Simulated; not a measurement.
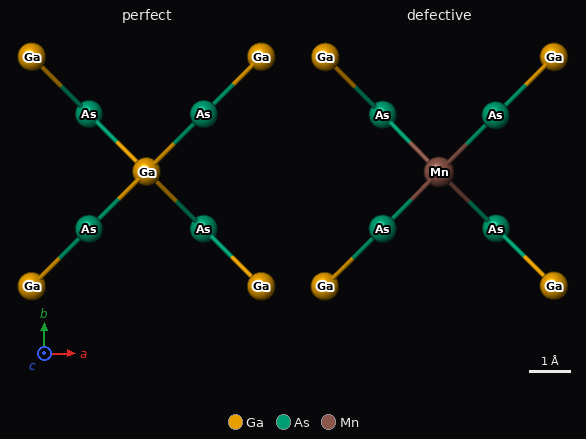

Left: perfect GaAs. Right: the same region with one point defect, after relaxing the atoms in a supercell of 128 sites. The picture is a ball-and-stick view of the atoms within 4.6 Å of one point, in a slice 4.2 Å thick across the line of sight, seen along the c axis.

Computed with DFT, PBEsol, PAW, plane waves. (plane-wave cutoff 420 eV; k-point mesh 1 × 1 × 1; mesh shifted by (0.25, 0.25, 0.25); collinear spin) Fermi-Dirac smearing of 0.01 eV. The axes drawn are those of the host's conventional cell.

**Which defect is it?**

A gallium atom is replaced by manganese.

The charge state of the cell is 0.

**What does the relaxation do around it?**

In the host the Ga atom has 4 As at 2.45 Å; the Mn atom ends with 4 As at 2.42 Å. Of the host's atoms, an arsenic atom moves furthest from its site, by 0.06 Å. The cell's net moment is 4.00 μB.

The PBEsol relaxation behind this (128 atoms in its input) took 37 s (wall time) on one NVIDIA GB300 GPU, with 32 threads of Arm Neoverse V2. The machine was shared with other jobs. The program was a development build.
